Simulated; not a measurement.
# Layer-resolved density of states of Te/Ta(110)

The density of states of Te/Ta(110), projected onto the atoms of each layer (PBE, 6 × 6 k-points in the plane). Symbols along the top name the layers, the dashed line is the Fermi level. The brightest or darkest 1 % of values share one colour.

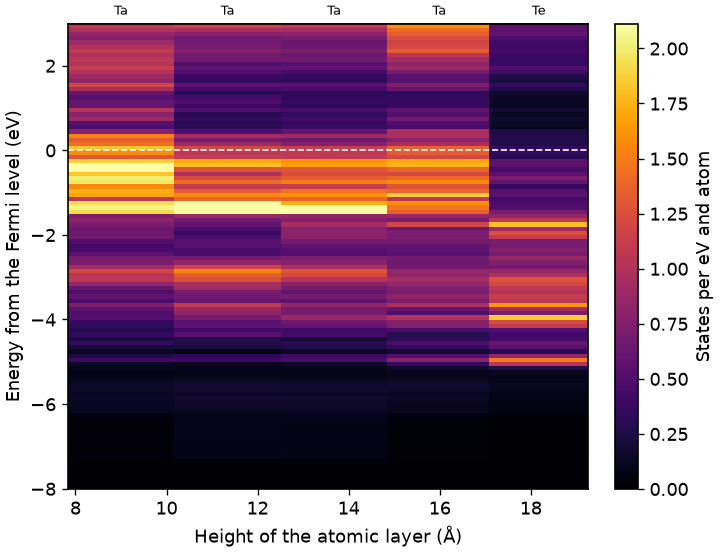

Within 1 eV of the Fermi level the Ta layer at 9.0 Å has the most states, 1.47 per eV and atom, and the Te layer at 18.2 Å the fewest, 0.36. There is one Te atom to 15.5 Å² of surface. Te sits on the upper face alone. The lower face is bare. Only some of the empty bands were computed, so the map stops below the last of them and may lack states near its top. Spin–orbit coupling is left out.

Measured cost: 6.1 min on 4 threads of Arm Neoverse V1, shared host (relaxation of atoms and DOS, PBE, Ta8Te, 18 atoms, k-mesh 6×6×1, cutoff 420 eV).
